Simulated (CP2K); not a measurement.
# C4H6 (SMILES C=C=CC) at HF/STO-3G

What is the energy change on altering one bond length of C4H6 at HF/STO-3G? 

Program for the calculation: CP2K 2026.2.

1 further run of the same task is left out (set aside as unsound or not needed).

### 1 The molecule

C4H6: 10 atoms, total charge 0, spin state singlet. As SMILES, `C=C=CC`. The coordinates come from a PBE0-D4/def2-TZVP relaxation.

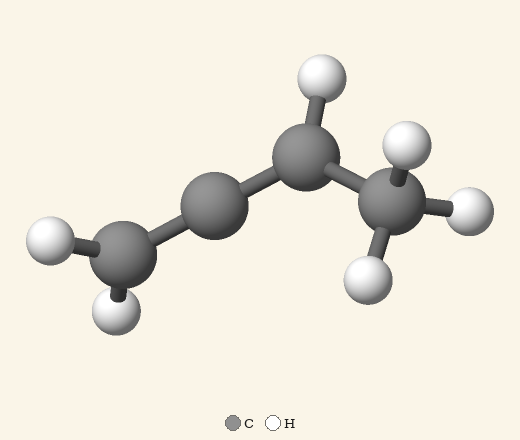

The structure, seen from a chosen angle (carbon grey, hydrogen white).

### 2 The energy at HF/STO-3G

File mol.inp:

```
&GLOBAL
 PROJECT_NAME mol
 RUN_TYPE ENERGY
 PRINT_LEVEL MEDIUM
&END GLOBAL

&FORCE_EVAL
 METHOD QUICKSTEP
 &DFT
  BASIS_SET_FILE_NAME ./sto_3g.basis
  POTENTIAL_FILE_NAME POTENTIAL
  CHARGE 0
  MULTIPLICITY 1
  &QS
   METHOD GAPW
   EPS_DEFAULT 1.0E-10
  &END QS
  ! plane-wave cutoff in Ry
  &MGRID
   CUTOFF 280
   REL_CUTOFF 50
   NGRIDS 4
  &END MGRID
  &POISSON
   PERIODIC NONE
   POISSON_SOLVER MULTIPOLE
  &END POISSON
  ! SCF settings
  &SCF
   SCF_GUESS ATOMIC
   EPS_SCF 1.0E-07
   MAX_SCF 150
   ADDED_MOS 10
   &DIAGONALIZATION
    ALGORITHM STANDARD
   &END DIAGONALIZATION
   &MIXING
    METHOD DIRECT_P_MIXING
    ALPHA 0.4
   &END MIXING
  &END SCF
  ! functional
  &XC
   &XC_FUNCTIONAL NONE
   &END XC_FUNCTIONAL
   ! exact exchange
   &HF
    FRACTION 1
    &SCREENING
     EPS_SCHWARZ 1.0E-10
     SCREEN_ON_INITIAL_P F
    &END SCREENING
    &INTERACTION_POTENTIAL
     POTENTIAL_TYPE COULOMB
    &END INTERACTION_POTENTIAL
    &MEMORY
     MAX_MEMORY 1050
    &END MEMORY
   &END HF
  &END XC
  ! extra output
  &PRINT
   &MOMENTS
    PERIODIC F
    REFERENCE COM
    MAX_MOMENT 1
   &END MOMENTS
   &MO ON
    ENERGIES T
    OCCUPATION_NUMBERS T
    NDIGITS 6
    &EACH
     QS_SCF 0
    &END EACH
    ADD_LAST NUMERIC
   &END MO
   &LOWDIN ON
   &END LOWDIN
   &HIRSHFELD OFF
   &END HIRSHFELD
  &END PRINT
 &END DFT
 ! atoms, cell and kinds
 &SUBSYS
  ! vacuum box
  &CELL
   ABC [angstrom] 10.4 11.9 9.9
   PERIODIC NONE
  &END CELL
  &COORD
   SCALED T
   C    0.42522115   0.62168109   0.41019293
   C    0.50340769   0.53897353   0.43531515
   C    0.58135577   0.45613151   0.46090505
   C    0.57351442   0.38160798   0.58251818
   H    0.33768365   0.60898361   0.35243535
   H    0.44504615   0.70616849   0.44593939
   H    0.65809519   0.43948529   0.38882525
   H    0.56069135   0.29383151   0.55256869
   H    0.49350769   0.40551387   0.64756465
   H    0.66231635   0.38611639   0.64150404
  &END COORD
  &KIND C
   BASIS_SET STO-3G
   POTENTIAL ALL
   LEBEDEV_GRID 194
   RADIAL_GRID 100
  &END KIND
  &KIND H
   BASIS_SET STO-3G
   POTENTIAL ALL
   LEBEDEV_GRID 194
   RADIAL_GRID 100
  &END KIND
 &END SUBSYS
&END FORCE_EVAL
```

On the command line:

```
$ OMP_NUM_THREADS=1 cp2k.psmp -i mol.inp > mol.out 2>&1
```

What it wrote:

```text
CP2K| version string:                                       CP2K version 2026.2
[...]
 GLOBAL| Method name                                                        CP2K
[...]
 GLOBAL| Run type                                                         ENERGY
[...]
 DFT| Spin restricted Kohn-Sham (RKS) calculation                            RKS
 DFT| Multiplicity                                                             1
[...]
 DFT| Charge                                                                   0
[...]
 QS| Method:                                                                GAPW
[...]
 QS| Density cutoff [a.u.]:                                                140.0
[...]
 QS| Relative density cutoff [a.u.]:                                        25.0
[...]
                             - Atoms:                                         10
[...]
                             - Spherical basis functions:                     26
[...]
 Number of electrons:                                                         30
[...]
     1 P_Mix/Diag. 0.40E+00    0.4     1.22563589      -152.6957682375 -1.53E+02
[...]
    15 DIIS/Diag.  0.63E-07    0.2     0.00000004      -153.0074621391 -1.25E-12
  *** SCF run converged in    15 steps ***
[...]
  Overlap energy of the core charge distribution:               0.00002375026963
  Self energy of the core charge distribution:               -124.91383022942121
  Core Hamiltonian energy:                                    -24.42537519405603
  Hartree energy:                                              52.52704854662987
  Exchange-correlation energy:                                  0.00000000000000
  Hartree-Fock Exchange energy:                               -22.88124502847277
[...]
                     Mulliken Population Analysis
 #  Atom  Element  Kind  Atomic population                           Net charge
       1     C        1          6.169216                             -0.169216
       2     C        1          5.985385                              0.014615
       3     C        1          6.087462                             -0.087462
       4     C        1          6.174289                             -0.174289
       5     H        2          0.927311                              0.072689
       6     H        2          0.927318                              0.072682
       7     H        2          0.930779                              0.069221
       8     H        2          0.933452                              0.066548
       9     H        2          0.931388                              0.068612
      10     H        2          0.933399                              0.066601
 # Total charge                             30.000000                 -0.000000
[...]
  Dipole moment [Debye]
    X=  0.1289424E+00 Y= -0.2435686E+00 Z=  0.1491991E+00  Total=      0.3133882
 ENERGY| Total FORCE_EVAL ( QS ) energy [hartree]           -153.007462139103438
[...]
```

Wall time 4.5 s (1 thread of Arm Neoverse V2, shared host); peak memory 0.57 GiB.

### 3 The distorted shape, same level

File mol.inp:

```
&GLOBAL
    PROJECT mol
    RUN_TYPE ENERGY
    PRINT_LEVEL MEDIUM
&END GLOBAL
&FORCE_EVAL
    METHOD QUICKSTEP
    &DFT
        BASIS_SET_FILE_NAME ./sto_3g.basis
        POTENTIAL_FILE_NAME POTENTIAL
        CHARGE 0
        MULTIPLICITY 1
        &QS
            METHOD GAPW
            EPS_DEFAULT 1.0E-10
        &END QS
        &MGRID
            CUTOFF 280
            REL_CUTOFF 50
            NGRIDS 4
        &END MGRID
        &POISSON
            PERIODIC NONE
            POISSON_SOLVER MULTIPOLE
        &END POISSON
        &SCF
            SCF_GUESS ATOMIC
            EPS_SCF 1.0E-07
            MAX_SCF 100
            ADDED_MOS 5
            &DIAGONALIZATION
                ALGORITHM STANDARD
            &END DIAGONALIZATION
            &MIXING
                METHOD DIRECT_P_MIXING
                ALPHA 0.4
            &END MIXING
        &END SCF
        &XC
            &XC_FUNCTIONAL NONE
            &END XC_FUNCTIONAL
            &HF
                FRACTION 1
                &SCREENING
                    EPS_SCHWARZ 1.0E-10
                    SCREEN_ON_INITIAL_P F
                &END SCREENING
                &INTERACTION_POTENTIAL
                    POTENTIAL_TYPE COULOMB
                &END INTERACTION_POTENTIAL
                &MEMORY
                    MAX_MEMORY 1050
                &END MEMORY
            &END HF
        &END XC
        &PRINT
            &MOMENTS
                PERIODIC F
                REFERENCE COM
                MAX_MOMENT 1
            &END MOMENTS
            &MO ON
                ENERGIES T
                OCCUPATION_NUMBERS T
                NDIGITS 6
                &EACH
                    QS_SCF 0
                &END EACH
                ADD_LAST NUMERIC
            &END MO
            &LOWDIN ON
            &END LOWDIN
            &HIRSHFELD OFF
            &END HIRSHFELD
            &MO_MOLDEN ON
                NDIGITS 8
            &END MO_MOLDEN
        &END PRINT
    &END DFT
    &SUBSYS
        &CELL
            ABC [angstrom] 10.4 12.4 9.9
            PERIODIC NONE
        &END CELL
        &COORD
            C     -1.131253     1.137532    -0.984614
            C     -0.318113     0.153312    -0.735904
            C      0.492547    -0.832508    -0.482564
            C      0.410997    -1.719338     0.721406
            H     -2.041643     0.986432    -1.556414
            H     -0.821990     2.645600    -0.453790
            H      1.290637    -1.030598    -1.196154
            H      0.277637    -2.763878     0.424906
            H     -0.421073    -1.434858     1.365366
            H      1.334537    -1.665688     1.305366
        &END COORD
        &TOPOLOGY
            &CENTER_COORDINATES
            &END CENTER_COORDINATES
        &END TOPOLOGY
        &KIND C
            BASIS_SET STO-3G
            POTENTIAL ALL
            LEBEDEV_GRID 194
            RADIAL_GRID 100
        &END KIND
        &KIND H
            BASIS_SET STO-3G
            POTENTIAL ALL
            LEBEDEV_GRID 194
            RADIAL_GRID 100
        &END KIND
    &END SUBSYS
&END FORCE_EVAL
```

On the command line:

```
$ OMP_NUM_THREADS=1 cp2k.psmp -i mol.inp -o mol.out
```

What it wrote:

```text
CP2K| version string:                                       CP2K version 2026.2
[...]
 GLOBAL| Method name                                                        CP2K
[...]
 GLOBAL| Run type                                                         ENERGY
[...]
 DFT| Spin restricted Kohn-Sham (RKS) calculation                            RKS
 DFT| Multiplicity                                                             1
[...]
 DFT| Charge                                                                   0
[...]
 QS| Method:                                                                GAPW
[...]
 QS| Density cutoff [a.u.]:                                                140.0
[...]
 QS| Relative density cutoff [a.u.]:                                        25.0
[...]
                             - Atoms:                                         10
[...]
                             - Spherical basis functions:                     26
[...]
 Number of electrons:                                                         30
[...]
     1 P_Mix/Diag. 0.40E+00    0.4     1.19015336      -152.4289531310 -1.52E+02
[...]
    17 DIIS/Diag.  0.81E-07    0.2     0.00000006      -152.8860485405  8.53E-14
  *** SCF run converged in    17 steps ***
[...]
  Overlap energy of the core charge distribution:               0.00002276770518
  Self energy of the core charge distribution:               -124.91383022942121
  Core Hamiltonian energy:                                    -24.54272034821904
  Hartree energy:                                              52.65648161462989
  Exchange-correlation energy:                                  0.00000000000000
  Hartree-Fock Exchange energy:                               -22.76084682999412
[...]
                     Mulliken Population Analysis
 #  Atom  Element  Kind  Atomic population                           Net charge
       1     C        1          6.103977                             -0.103977
       2     C        1          6.011133                             -0.011133
       3     C        1          6.078495                             -0.078495
       4     C        1          6.175143                             -0.175143
       5     H        2          0.923660                              0.076340
       6     H        2          0.980779                              0.019221
       7     H        2          0.930520                              0.069480
       8     H        2          0.933169                              0.066831
       9     H        2          0.930621                              0.069379
      10     H        2          0.932503                              0.067497
 # Total charge                             30.000000                 -0.000000
[...]
  Dipole moment [Debye]
    X=  0.9691471E-01 Y= -0.3316988E+00 Z=  0.1214403E+00  Total=      0.3662845
 ENERGY| Total FORCE_EVAL ( QS ) energy [hartree]           -152.886048540538837
[...]
```

Wall time 5.1 s (1 thread of Arm Neoverse V2, shared host); peak memory 0.59 GiB.

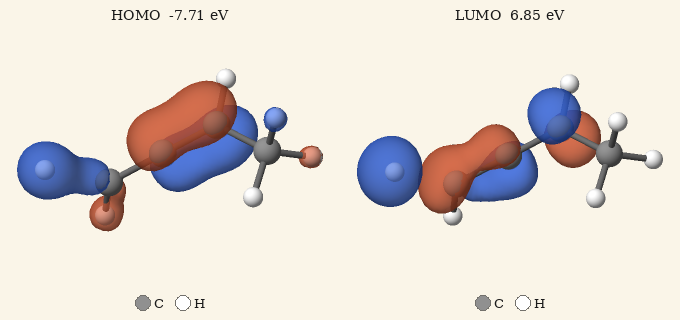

Frontier orbitals of this run, surfaces at ±0.2 Å^-3/2.

### 4 Summary of results

Level: HF/STO-3G.

| quantity | value |
| --- | --- |
| first shape: total energy | -153.00746 Eh |
| first shape: dipole moment | 0.31 D |
| first shape: HOMO energy | -8.18 eV |
| first shape: LUMO energy | 8.66 eV |
| first shape: HOMO–LUMO gap | 16.84 eV |
| distorted shape: total energy | -152.88605 Eh |
| distorted shape: dipole moment | 0.37 D |
| distorted shape: HOMO energy | -7.71 eV |
| distorted shape: LUMO energy | 6.85 eV |
| distorted shape: HOMO–LUMO gap | 14.56 eV |
| energy change with the C1–H6 bond stretched from 1.086 to 1.628 Å | 3.304 eV |

In words: With the C1–H6 bond stretched from 1.086 to 1.628 Å the energy rises by 3.30 eV (76 kcal/mol). The first shape isn't relaxed at this level, so the change isn't measured from a minimum. The minimal basis adds a large error of its own.
